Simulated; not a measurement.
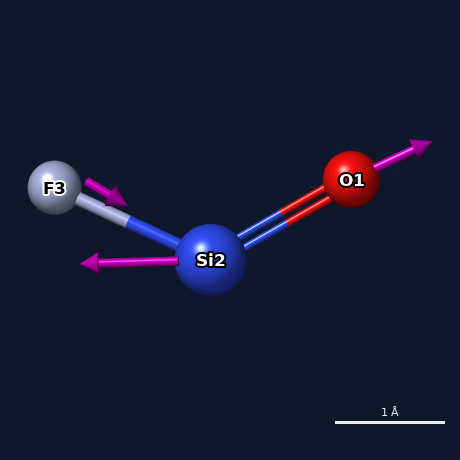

Arrows show the forces on the atoms, 0.5 Å of arrow for 1 eV/Å; forces under a tenth of the largest aren't drawn. The species is neutral and a spin doublet. Level of theory: r2SCAN-D4/def2-TZVPP.

### On which atom is the force largest, and how large is it?

On Si2: 1.85 eV/Å.

List the force components in the frame of the picture (x right, y up, z towards the viewer), in eV/Å.

```json
{"atom": "O1", "Fx": "1.07", "Fy": "0.51", "Fz": "0.07"}
{"atom": "Si2", "Fx": "−1.83", "Fy": "−0.05", "Fz": "−0.24"}
{"atom": "F3", "Fx": "0.77", "Fy": "−0.45", "Fz": "0.17"}
```

Time and hardware: the r2SCAN-D4/def2-TZVPP run behind this (3 atoms in its input) took 2 s on 4 threads (processor not recorded). The program was a development build.
